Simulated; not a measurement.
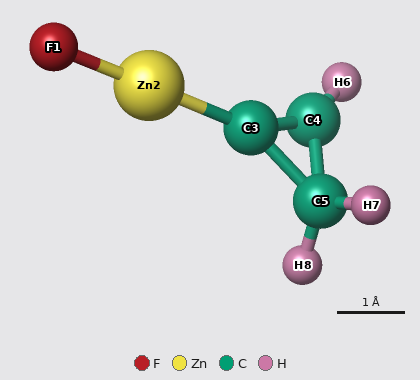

*The input geometry (ball-and-stick view, seen at a tilt; atoms are numbered from 1 in the order of the input). Sticks mark near contacts.*

Bond lengths as drawn: C–C 1.30 to 1.53 Å, C–H 1.08 to 1.09 Å, C–Zn 1.87 Å and F–Zn 1.75 Å.

Single-point calculation of C3H3FZn

C3H3FZn, SMILES [F][Zn][C]1=CC1, set up with RKS wPBEh/def2-mTZVPP.

The geometry comes from this level: PBE0-D4/def2-TZVP.

Input:
```yaml
crystal:
  periodic: [true, true, true]
  atoms:
    - {symbol: F, position_ang: [1.283324, -2.888096, 2.166878]}
    - {symbol: Zn, position_ang: [0.692180, -1.522664, 1.252618]}
    - {symbol: C, position_ang: [0.061811, -0.075129, 0.257814]}
    - {symbol: C, position_ang: [-0.363918, 1.148569, 0.181840]}
    - {symbol: C, position_ang: [-0.313204, 0.458525, -1.124065]}
    - {symbol: H, position_ang: [-0.603760, 2.066612, 0.692736]}
    - {symbol: H, position_ang: [0.478358, 0.696646, -1.834159]}
    - {symbol: H, position_ang: [-1.234800, 0.115528, -1.593663]}
basis:
  gaussian: {orbitals: def2-mTZVPP}
hamiltonian: {xc: {name: wPBEh}}
```

Launched with:
```bash
dft run in.yaml --threads 4 --pin off --events-out ev --progress --plain --max-ram 10444MiB
```

Log:
```
Error: YAML parse error: error: line 2 column 3: crystal: missing field `lattice` (a structure is typed as `lattice` and `atoms`, a molecule's as `atoms` in Å alone, or read from a run's directory, `checkpoint`)
 --> <input>:2:3
  |
1 | crystal:
2 |   periodic: [true, true, true]
  |   ^ crystal: missing field `lattice` (a structure is typed as `lattice` and `atoms`, a molecule's as `atoms` in Å alone, or read from a run's directory, `checkpoint`)
3 |   atoms:
4 |     - {symbol: F, position_ang: [1.283324, -2.888096, 2.166878]}
  |
```

Outcome:

```tsv
quantity	value
outcome	refused by the program
hardware	4 threads of Intel Xeon @ 2.90GHz, 15 GiB of memory available, shared host
```

Diagnosis:

This input holds a deliberate fault: periodic. The program refused the input: “YAML parse error: error: line 2 column 3: crystal: missing field `lattice` (a structure is typed as `lattice` and `atoms`, a molecule's as `atoms` in Å alone, or read from a run's directory, `checkpoint`) --> <input>:2:3 | 1 | crystal: 2 | periodic: [true, true, true] | ^ crystal: missing field `lattice` (a structure …”

Cost: the run behind this (8 atoms in its input) lasted 0.05 s of wall time on 4 threads of Intel Xeon Platinum 8375C. The machine was shared with other jobs. The program was a development build.
